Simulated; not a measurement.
# Single-point calculation of AlF2

AlF2, multiplicity 2, computed with wB97M-V/def2-SVP, UKS.

The geometry was optimised with r2SCAN/def2-SVP.

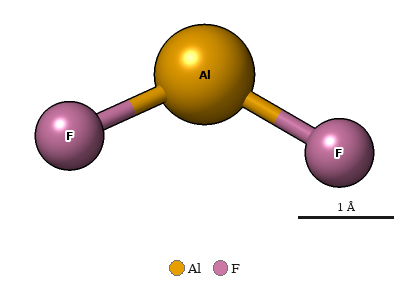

Figure 1. The input geometry (ball-and-stick view, seen at a tilt). Sticks mark near contacts.

### Input file
```yaml
crystal:
  periodic: [false, false, false]
  atoms:
    - {symbol: Al, position_ang: [-0.280359, 0.253152, -1.410497]}
    - {symbol: F, position_ang: [-1.106548, -0.423331, -2.686759]}
    - {symbol: F, position_ang: [0.525408, 1.689479, -1.648744]}
basis:
  gaussian:
    orbitals: def2-SVP
magnetization:
  spin_polarized: true
  initial_magnetization: 1
hamiltonian:
  xc: {name: wB97M-V}
```

Run as:
```bash
dft run input.yaml --threads 1 --pin off --max-ram 3480MiB --events-out events.jsonl --progress --plain --runs-dir runs
```

### Output
```
Functional definition: wB97M-V
  name "wB97M-V"
  parameter omega = 0.3/bohr
  parameter cx = 0.15
  parameter cx01 = 1.007
  parameter cx10 = 0.259
  parameter css00 = 0.443
  parameter css04 = -1.437
  parameter css10 = -4.535
  parameter css20 = -3.390
  parameter css43 = 4.278
  parameter cos00 = 1.000
  parameter cos10 = 1.358
  parameter cos20 = 2.924
  parameter cos21 = -8.812
  parameter cos60 = -1.390
  parameter cos61 = 9.142
  parameter b = 6.0
  parameter c = 0.01
  gx(w, u) = 1 - cx + cx01*u + cx10*w
  gss(w, u) = css00 + css04*u^4 + css10*w + css20*w^2 + css43*w^4*u^3
  gos(w, u) = cos00 + cos10*w + (cos20 + cos21*u)*w^2 + (cos60 + cos61*u)*w^6
  exchange = spin_sum(e_x_unif_sr(omega)*gx(b97_w, b97_u_x)) + cx*exact_x_sr(omega) + exact_x_lr(omega)
  correlation = spin_sum(e_c_pw_mod_same_spin*gss(b97_w, b97_u_same))
      + integral(e_c_pw_mod_opposite_spin*gos(b97_w_opposite, b97_u_opposite)) + vv10(b, c)
414 factors; integrals over basis functions are off by at most 5.0e-4 eV
110 factors; integrals over basis functions are off by at most 7.1e-6 eV
mean field evaluation 1: about -12021.0570 eV, gradient 3.2e1 eV
mean field evaluation 2: about -12020.0435 eV, gradient 4.1e1 eV
mean field evaluation 4: about -12024.9763 eV, gradient 3.9e-1 eV
mean field evaluation 8: about -12025.0123 eV, gradient 4.4e-2 eV
mean field evaluation 16: about -12025.0123 eV, gradient 2.6e-5 eV
mean field -12025.01232257 eV, -441.9110520084 hartree, gradient 1.3e-5 eV, S^2 0.750694; 0 other end points of the search recorded, 0 dependent functions left out
reference -12025.01236257 eV, -441.9110534785 hartree; 16, 15 occupied and 30, 31 virtual orbitals, 414 factors
Total energy: -12025.01236257 eV, -441.9110534785 hartree
```

### Results in brief

```tsv
quantity	value
outcome	converged
total energy	−441.911053 hartree
basis functions	46
⟨S²⟩	0.751
SCF solution under orbital rotations	stable
hardware	1 thread of Arm Neoverse V1, 24 GiB of memory available, shared host
wall time	7.2 s
peak memory	0.19 GiB
```
